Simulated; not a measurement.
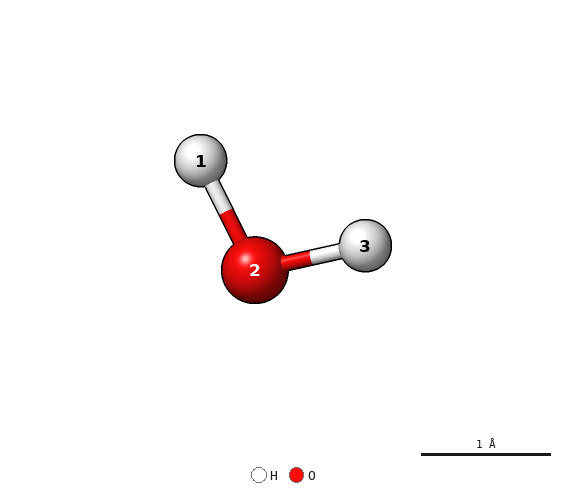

The view is orthographic, and the bar gives the scale. The computed structure is the end point of a PBE0-D4/def2-TZVP optimisation.

Give an XYZ file in the frame of the picture: x to the right, y up, z towards the viewer, origin at the mean of the atomic positions.

```xyz
3
H2O
H   -0.57   0.51  -0.19
O   -0.15  -0.35  -0.09
H    0.72  -0.16   0.28
```

Time and hardware: a run of the PBE0-D4/def2-TZVP relaxation behind this (3 atoms in its input) needed 0.55 s of wall time on 4 threads of Arm Neoverse V2. The host was shared, and the program was a development build.
